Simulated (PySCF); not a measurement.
**C₃H₃F₂: single-point calculation**

The run: single-point calculation of C₃H₃F₂, multiplicity 2. Method and program: MP2/def2-TZVP, UHF (PySCF 2.14.0).

The geometry comes from this level: GFN2-xTB.

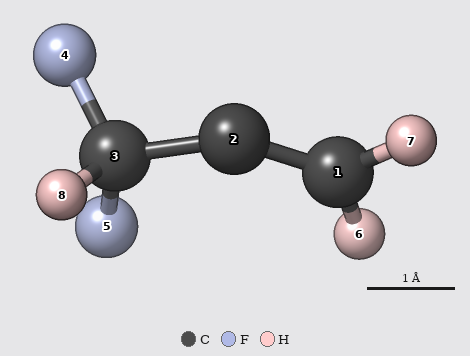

Figure 1. The input geometry (ball-and-stick view, seen at a tilt; atoms are numbered from 1 in the order of the input). Bond lengths as drawn: C–C 1.29 to 1.46 Å, C–F 1.36 to 1.38 Å and C–H 1.08 to 1.10 Å.

The input (job.py):
```python
from pyscf import gto, scf, mp

system = gto.M(
    atom='''
C     -0.449670     0.693650     1.227830
C     -0.292540    -0.288480     0.408220
C      0.330540    -0.636110    -0.863490
F     -0.573020    -1.112830    -1.755500
F      0.905120     0.457160    -1.474960
H     -0.043210     1.692870     1.058540
H     -1.001550     0.588290     2.150130
H      1.124330    -1.394550    -0.750760
''',
    basis='def2-tzvp',
    max_memory=1860,
    spin=1,
    verbose=3,
    charge=0,
)

mf = scf.UHF(system)
mf.conv_tol = 1e-10
mf.kernel()
if not mf.converged:
    mf = mf.newton().run(mf.mo_coeff, mf.mo_occ)

pt = mp.MP2(mf, frozen=5).run()
etot = pt.e_tot
print('E = %.10f Eh' % etot)
```

Command:
```bash
OMP_NUM_THREADS=1 python job.py
```

Log:
```
WARN: HOMO -0.134308310301389 >= LUMO -0.134308310301389

converged SCF energy = -314.271216808071  <S^2> = 0.92007168  2S+1 = 2.163397
E(UMP2) = -315.194246862227  E_corr = -0.923030054156523
E(SCS-UMP2) = -315.174185371696  E_corr = -0.902968563624722
E = -315.1942468622 Eh
```

Key numbers:

- outcome: converged
- total energy: −315.194247 hartree
- SCF energy: −314.271217 hartree
- correlation energy: −0.923030 hartree
- basis functions: 173
- ⟨S²⟩: 0.920
- hardware: 1 thread of Arm Neoverse V1, 24 GiB of memory available, shared host
- wall time: 66 s
- peak memory: 1.8 GiB

Notes:

Also noted for this run: spin contamination. ⟨S²⟩ is 0.92 against 0.75 for a pure state: the solution is spin-contaminated.
